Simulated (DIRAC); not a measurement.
**MgCl+: PBE38/dyall-v4z (sfX2C, uncontracted yes)**

What is the energy difference between two shapes of MgCl+ at PBE38/dyall-v4z (sfX2C, uncontracted yes)? 

The results are computed with DIRAC 26.1 (patched).

**1. The molecule**

The species is MgCl+ (2 atoms), meant as a singlet with charge +1. The shape was relaxed beforehand at HF/X2C-1eSO.

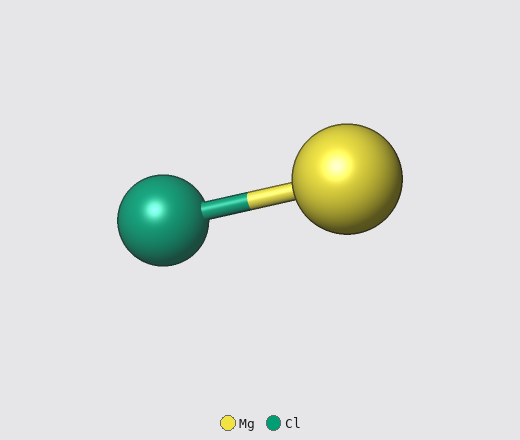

The structure, seen from a chosen angle (magnesium yellow, chlorine teal).

**2. The energy at PBE38/dyall-v4z (sfX2C, uncontracted yes)**

Contents of mol.xyz:

```xyz
2

Mg      0.00000000      0.00000000      0.00000000
Cl      0.00000000      0.00000000      3.97399695
```

Contents of job.inp:

```
**DIRAC
.TITLE
 ClMg
.WAVE FUNCTION
.PROPERTIES
**HAMILTONIAN
.X2C
.SPINFREE
.DFT
PBE38
**INTEGRALS
*READIN
.UNCONTRACT
**WAVE FUNCTION
.SCF
**PROPERTIES
.DIPOLE
**MOLECULE
*BASIS
.DEFAULT
dyall.v4z
*CHARGE
.CHARGE
 1
*COORDINATES
.UNITS
AU
*END OF
```

The run is started by

```console
$ pam --inp=job.inp --mol=mol.xyz --noarch --mw=122 --aw=276
```

Standard output:

```text
[...]
   for large components
[...]
 Ordinary (field-free non-relativistic) Hamiltonian integrals not calculated.
[...]
Full group is:  C(oo,v)
Represented as: C2v
[...]
 * Kohn-Sham calculation using the xc functional: PBE38
[...]
   Total charge of atoms =  29
[...]
 * Number of fermion irreps: 1
[...]
*** WARNING *** : 3 functions deleted due to numerical linear dependence.
[...]
It.    1    -328.5121216419      0.00D+00  0.00D+00  0.00D+00               0.09992611s   Atom. scrpot
[...]
It.   12    -661.5799132872      4.17D-11 -1.60D-07  9.64D-08   DIIS   9    3.84900000s   LL
[...]
* Convergence after   12 iterations.
[...]
                                   TOTAL ENERGY
                                   ------------
   Charge of molecule : 1
   Electronic energy                        :    -712.91362153277498
   Other contributions to the total energy
   Nuclear repulsion energy                 :      51.33370824554860
[...]
   Total energy                             :    -661.57991328722642
[...]
  * Closed shell, f = 1.0000
    -102.743977992  ( 2)        -47.700060288  ( 2)         -9.929767202  ( 2)         -7.554415463  ( 2)         -3.616621128  ( 2)
      -2.290678797  ( 2)         -1.044020034  ( 2)         -0.584308005  ( 2)
  * Virtual eigenvalues, f = 0.0000
      -0.336033332  ( 2)         -0.142852963  ( 2)         -0.103527308  ( 2)         -0.051734461  ( 2)         -0.036509205  ( 2)
[...]
  * Closed shell, f = 1.0000
      -7.550972763  ( 2)         -2.292777619  ( 2)         -0.535384205  ( 2)
  * Virtual eigenvalues, f = 0.0000
      -0.204013907  ( 2)         -0.069743261  ( 2)         -0.001902376  ( 2)          0.044754407  ( 2)          0.072366222  ( 2)
       0.281389177  ( 2)          0.340083760  ( 2)          0.378469597  ( 2)          0.408412276  ( 2)          0.598572402  ( 2)
[...]
  * Closed shell, f = 1.0000
      -7.550972763  ( 2)         -2.292777619  ( 2)         -0.535384205  ( 2)
  * Virtual eigenvalues, f = 0.0000
      -0.204013907  ( 2)         -0.069743261  ( 2)         -0.001902376  ( 2)          0.044754407  ( 2)          0.072366222  ( 2)
       0.281389177  ( 2)          0.340083760  ( 2)          0.378469597  ( 2)          0.408412276  ( 2)          0.598572402  ( 2)
[...]
* HOMO - LUMO gap:
    E(LUMO) :    -0.33603333 au (symmetry A1 )
  - E(HOMO) :    -0.53538421 au (symmetry B1 )
  ------------------------------------------
    gap     :     0.19935087 au
[...]
* Dipole moment:
          Electronic               Nuclear                  Total
          contribution             contribution             contribution
----------------------------------------------------------------------------
x         0.00000000 Debye         0.00000000 Debye         0.00000000 Debye
y         0.00000000 Debye         0.00000000 Debye         0.00000000 Debye
z        -8.24042934 Debye        -2.03554586 Debye       -10.27597520 Debye
----------------------------------------------------------------------------
[...]
```

Wall time 51 s (1 thread of Arm Neoverse V2, shared host); peak memory 0.096 GiB.

**3. The distorted shape**

Contents of ClMg.xyz:

```xyz
2
geometry
Mg        0.024699        0.088502        0.037755
Cl       -0.163010        0.113531        3.984367
```

Contents of dft.inp:

```
! energy
**DIRAC
.WAVE FUNCTION
.PROPERTIES
**HAMILTONIAN
.X2C
.SPINFREE
.DFT
PBE38
**INTEGRALS
*READIN
.UNCONTRACT
**WAVE FUNCTION
.SCF
**PROPERTIES
.DIPOLE
**MOLECULE
*BASIS
.DEFAULT
dyall.v4z
*CHARGE
.CHARGE
 1
*COORDINATES
.UNITS
AU
*SYMMETRY
.NOSYM
*END OF INPUT
```

The run is started by

```console
$ pam --inp=dft.inp --mol=ClMg.xyz --noarch --mw=122 --aw=276
```

Standard output:

```text
[...]
   for large components
[...]
 Ordinary (field-free non-relativistic) Hamiltonian integrals not calculated.
[...]
 * Kohn-Sham calculation using the xc functional: PBE38
[...]
   Total charge of atoms =  29
[...]
 * Number of fermion irreps: 1
[...]
*** WARNING *** : 3 functions deleted due to numerical linear dependence.
 >>> CPU  time used in Lwdn_a is   0.25 seconds
[...]
It.    1    -328.2647012666      0.00D+00  0.00D+00  0.00D+00               0.12515688s   Atom. scrpot
[...]
It.   12    -661.5799196464     -2.90D-11 -1.53D-07  7.91D-08   DIIS   9   11.63000000s   LL
[...]
* Convergence after   12 iterations.
[...]
                                   TOTAL ENERGY
                                   ------------
   Charge of molecule : 1
   Electronic energy                        :    -713.21042274063723
   Other contributions to the total energy
   Nuclear repulsion energy                 :      51.63050309419610
[...]
   Total energy                             :    -661.57991964644111
[...]
  * Closed shell, f = 1.0000
    -102.744329345  ( 2)        -47.698756860  ( 2)         -9.930292933  ( 2)         -7.554889183  ( 2)         -7.551508961  ( 4)
      -3.615621039  ( 2)         -2.291733986  ( 4)         -2.289773757  ( 2)         -1.045329301  ( 2)         -0.585358136  ( 2)
      -0.536587794  ( 4)
  * Virtual eigenvalues, f = 0.0000
[...]
* HOMO - LUMO gap:
    E(LUMO) :    -0.33534133 au (symmetry A  )
  - E(HOMO) :    -0.53658769 au (symmetry A  )
  ------------------------------------------
    gap     :     0.20124636 au
[...]
* Dipole moment:
          Electronic               Nuclear                  Total
          contribution             contribution             contribution
----------------------------------------------------------------------------
x         6.55543865 Debye        -6.29026842 Debye         0.26517023 Debye
y        -7.40706989 Debye         7.60503507 Debye         0.19796519 Debye
z      -177.47419300 Debye       173.31482663 Debye        -4.15936637 Debye
----------------------------------------------------------------------------
[...]
```

It took 2.7 min on 1 thread of Arm Neoverse V2, shared host; peak memory 0.18 GiB.

**4. Outcome**

At PBE38/dyall-v4z (sfX2C, uncontracted yes):

```
                              quantity          value
             first shape: total energy  -661.57991 Eh
              first shape: HOMO energy      -14.57 eV
              first shape: LUMO energy       -9.14 eV
            first shape: HOMO–LUMO gap        5.42 eV
         distorted shape: total energy  -661.57992 Eh
          distorted shape: HOMO energy      -14.60 eV
          distorted shape: LUMO energy       -9.13 eV
        distorted shape: HOMO–LUMO gap        5.48 eV
energy change with the atoms displaced       0.000 eV
```

In words: With the atoms displaced the energy falls by 0.00 eV (0.0 kJ/mol). The first shape isn't relaxed at this level, so the change isn't measured from a minimum.
